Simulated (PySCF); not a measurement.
## Electronic structure of C3H9NO2Si in real space

Input file:

```
{"job": {"kind": "nmr", "xc": "PBE0", "basis": "pcSseg-1", "pop": false}, "charge": 0, "multiplicity": 1}
C      1.920900    -0.898200    -0.101900
Si     0.207100     0.007200    -0.092100
N      0.440000     1.529700    -0.821500
O     -1.054100    -0.895700    -0.721000
C     -2.213800    -0.647800     0.008200
C     -1.751700    -0.346500     1.411000
O     -0.590600     0.419600     1.285900
H      1.871800    -1.879400     0.422900
H      2.172500    -1.028100    -1.136800
H      2.709100    -0.310600     0.299000
H      0.936000     1.703400    -1.702800
H      0.114300     2.362100    -0.301200
H     -2.727900     0.245500    -0.439500
H     -2.845100    -1.524300    -0.070200
H     -1.517900    -1.230400     1.983200
H     -2.455700     0.254200     1.991600
```

Run with:

```sh
OMP_NUM_THREADS=1 python probes_run.py task.json out
```

Geometry: GFN2-xTB, MD frame at 250 fs, 200 K.

Computed with PySCF 2.14.0, PBE0/pcSseg-1, SCF density, gas phase, non-relativistic.

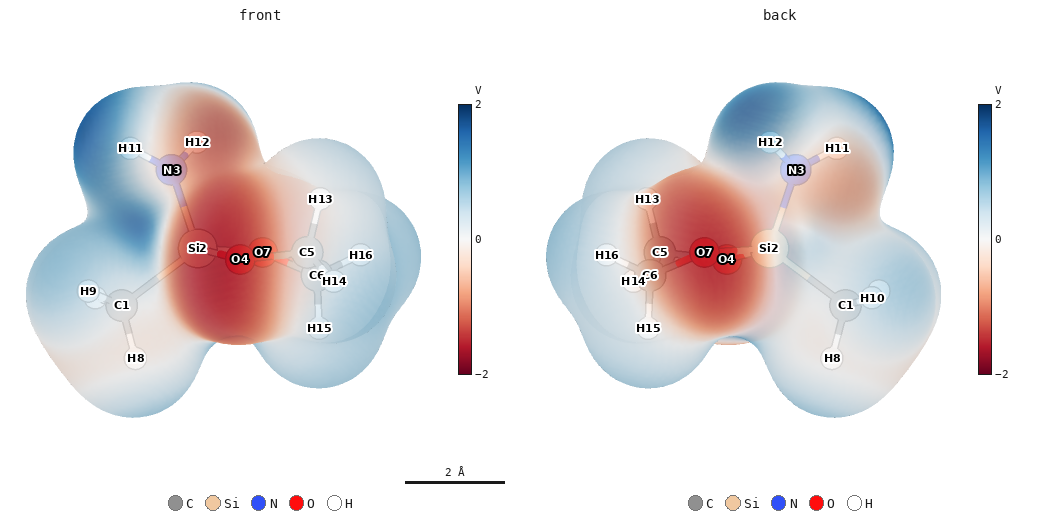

Figure 1. The molecular electrostatic potential painted on the density surface at 0.002 e/bohr³, seen from the front and from behind; the colour scale runs from red (negative) to blue (positive).

### Describe the electrostatic potential map.

The most negative region (about −1.6 V, or −37 kcal/mol for a unit charge) lies over O4, the most positive (about +1.6 V, or +37 kcal/mol for a unit charge) over H11. O4 is a likely acceptor of a hydrogen bond.

### How polar is the molecule by this calculation?

Its dipole moment is 0.42 D.

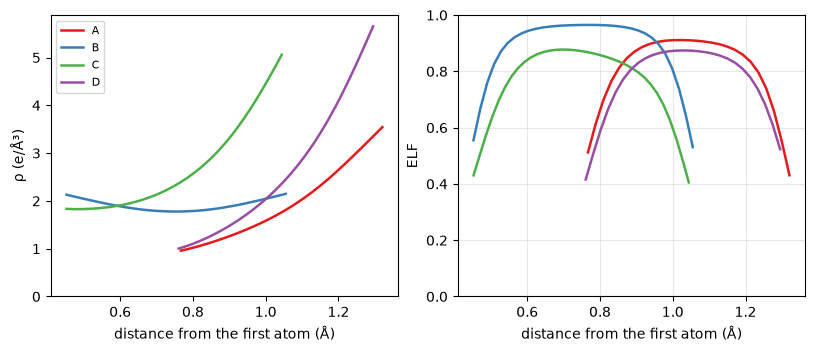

Figure 2. Electron density and ELF along straight lines between neighbouring atoms. The curves leave out the atomic cores.

### Which curve belongs to which contact (C–C, C–O, Si–N and Si–O)? The first atom named is at distance zero.

Curve A: Si–N (1.70 Å): the density is about 1.1 e/Å³ at the midpoint; the ELF peaks at about 0.90 between the atoms: a polar covalent bond. Curve B: C–C (1.51 Å): the density is about 1.8 e/Å³ at the midpoint; the ELF peaks at about 0.95 between the atoms (a shared electron pair). Curve C: C–O (1.39 Å): the density is about 2.1 e/Å³ at the midpoint, with its minimum of 1.8 e/Å³ about 0.5 Å from C; the ELF peaks at about 0.90 between the atoms: a polar covalent bond. Curve D: Si–O (1.64 Å): ρ is about 1.2 e/Å³ halfway; the ELF peaks at about 0.85 between the atoms (a polar covalent bond).

Time and hardware: the PBE0/pcSseg-1 NMR shielding run behind this (16 atoms in its input) took 26 s of wall time on one thread of AMD EPYC 7B13, with a peak memory of 0.77 GiB. The host was shared with other jobs.
